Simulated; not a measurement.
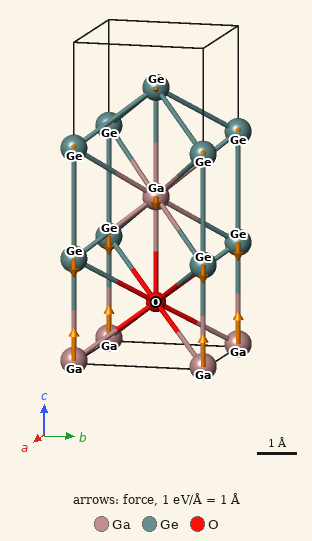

Starting geometry of crystalline Ga2Ge3O (a generated structure, set up in P4mm) (coarse preliminary run) with the computed forces as orange arrows. Style: ball-and-stick. Shown: the cell of the calculation, slightly off an axis.

The calculation used an electronic-structure code, DFT PBE, scalar-relativistic, plane waves, PAW.

Input file:
```yaml
crystal:
  lattice:
    - [3.48840344, 0.0, 0.0]
    - [0.0, 3.48840344, 0.0]
    - [0.0, 0.0, 8.50365607]
  atoms:
    - { symbol: Ga, position: [0.0, 0.0, 0.009477] }
    - { symbol: Ga, position: [0.5, 0.5, 0.49382401] }
    - { symbol: Ge, position: [0.0, 0.0, 0.67094803] }
    - { symbol: Ge, position: [0.0, 0.0, 0.325762] }
    - { symbol: Ge, position: [0.5, 0.5, 0.83417797] }
    - { symbol: O, position: [0.5, 0.5, 0.165811] }
basis:
  ecutwfc: 420
kpoints:
  mp_grid: { grid: [6, 6, 2] }
hamiltonian:
  xc: pbe
scf:
  occupations: { method: gaussian, width: 0.1 }
  lower_state_search: "off"
output:
  forces: true
  stress: true
  eigenvalues: true
relax:
  adjacent_minimum: "off"
  f_tol: 0.04
  max_steps: 70
  cell: { stress_tol: 0.4 }
```

Run as
```bash
dft run input.yaml --threads 1 --pin off --max-ram 2560MiB --backend cpu --events-out ev --progress --plain --runs-dir out
```

Q: Is this structure relaxed? If not, where do the atoms go?

A: It isn't relaxed: the largest force vector, on Ga1, is 0.89 eV/Å. The final displacements follow the starting forces only in part (cosine between the two patterns 0.34). After 11 accepted moves (14 points after the start) the energy has fallen by 364 meV per atom. The largest force component goes from 0.89 to 0.006 eV/Å. The pressure goes from −0.81 to 0.04 GPa. The line search rejected the trial step at point 8 of the run, counted from 0. At 2 points the geometry stayed and the basis and grid were re-selected for the new cell (energy shift of 4.8 meV per atom at most each time). Ga2 moves most relative to the cell: 1.11 Å along −c. Largest moves by element: Ga 1.11 Å, Ge 0.74 Å, O 0.69 Å. The drawn cell changes as follows: a = b 3.488 → 3.782 Å (+8.4 %), c 8.504 → 7.611 Å (−10.5 %); the volume changes by +5.2 %. Some distances before and after: Ga2–Ge3 2.890 → 4.062 Å, Ge4–O6 2.817 → 3.757 Å, Ge5–O6 2.820 → 1.970 Å, Ga2–O6 2.789 → 2.077 Å. Bond angles that change, for instance: Ga1–Ge4–Ga2 120.1° → 78.1°, Ga2–Ge4–Ge3 59.9° → 101.9°, Ge5–Ge3–Ge5 121.3° → 158.6°. The space group stays P4mm (No. 99).

The PBE cell relaxation behind this (6 atoms in its input) took 3.9 min on one thread of Intel Xeon at 2.7 GHz, with a peak memory of 0.42 GiB. The host was shared, so the time is rough. The program was a development build.
